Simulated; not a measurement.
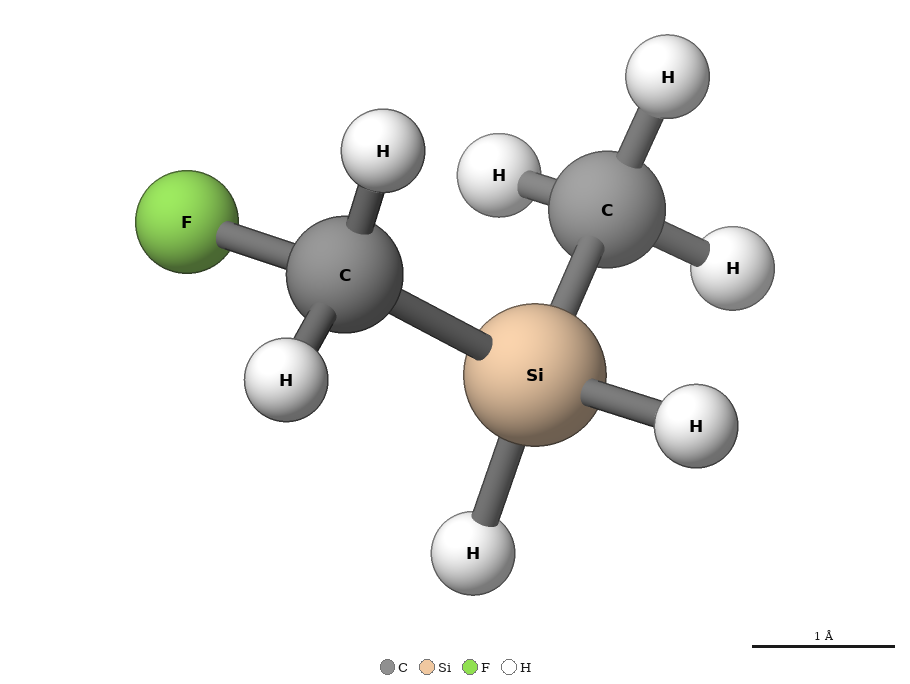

Starting geometry of the run.

Input file:

```yaml
crystal:
  periodic: [false, false, false]
  atoms:
    - {symbol: C, position_ang: [0.024200, 1.443700, -0.440900]}
    - {symbol: Si, position_ang: [-0.513500, -0.013700, 0.518300]}
    - {symbol: C, position_ang: [0.362300, -1.519800, -0.045900]}
    - {symbol: F, position_ang: [1.811500, -1.292200, 0.053600]}
    - {symbol: H, position_ang: [-0.578700, 2.362600, -0.137000]}
    - {symbol: H, position_ang: [-0.225900, 1.365100, -1.520500]}
    - {symbol: H, position_ang: [1.069400, 1.705800, -0.334600]}
    - {symbol: H, position_ang: [-0.237300, 0.262000, 1.959200]}
    - {symbol: H, position_ang: [-1.969800, -0.209800, 0.407200]}
    - {symbol: H, position_ang: [0.174400, -1.771700, -1.049100]}
    - {symbol: H, position_ang: [0.148800, -2.389100, 0.610400]}
basis:
  gaussian: {orbitals: def2-SVP}
hamiltonian: {xc: pbe, dispersion: d4}
relax: {f_tol: 0.03, max_steps: 200}
```

It was started with:

```sh
dft run in.yaml --threads 2 --pin off --events-out ev --progress --plain --max-ram 4352MiB
```

What the program printed (its end):

```
mean field -12766.37416207 eV, -469.1555970970 hartree, gradient 2.2e-5 eV, S^2 0.000000; 1 other end points of the search recorded, 0 dependent functions left out
the calculation of the forces begins
reference -12766.37419485 eV, -469.1555983016 hartree; 21, 21 occupied and 74, 74 virtual orbitals, 1066 factors
Total energy: -12766.55654005 eV, -469.1622993640 hartree
Atom 0 at    -0.006860     1.502771    -0.468132 Å, force    -0.015635     0.004570    -0.006014 eV/Å
Atom 1 at    -0.559205     0.016294     0.552193 Å, force     0.010868    -0.013202    -0.004392 eV/Å
Atom 2 at     0.424718    -1.523663    -0.018841 Å, force    -0.008159     0.000832     0.003430 eV/Å
Atom 3 at     1.791926    -1.240945     0.085652 Å, force    -0.001421    -0.001504    -0.001712 eV/Å
Atom 4 at    -0.451460     2.445825    -0.092321 Å, force     0.005294     0.000215    -0.002659 eV/Å
Atom 5 at    -0.296919     1.382694    -1.531968 Å, force     0.005148     0.004177     0.007403 eV/Å
Atom 6 at     1.097472     1.591850    -0.420409 Å, force    -0.008348    -0.008107     0.003735 eV/Å
Atom 7 at    -0.279551     0.243751     2.013857 Å, force     0.002199     0.000783    -0.003000 eV/Å
Atom 8 at    -2.030539    -0.271569     0.381401 Å, force     0.001342     0.007568    -0.002007 eV/Å
Atom 9 at     0.187857    -1.782457    -1.077647 Å, force     0.005222     0.004003     0.005183 eV/Å
Atom 10 at     0.187963    -2.421651     0.596914 Å, force     0.003490     0.000664     0.000033 eV/Å
Dipole moment:    -0.224232     0.018659    -0.127030 e Å
```

Time and hardware: the run behind this (11 atoms in its input) took 11 s of wall time on 2 threads of Arm Neoverse V1. The host was shared, and the program was a development build.
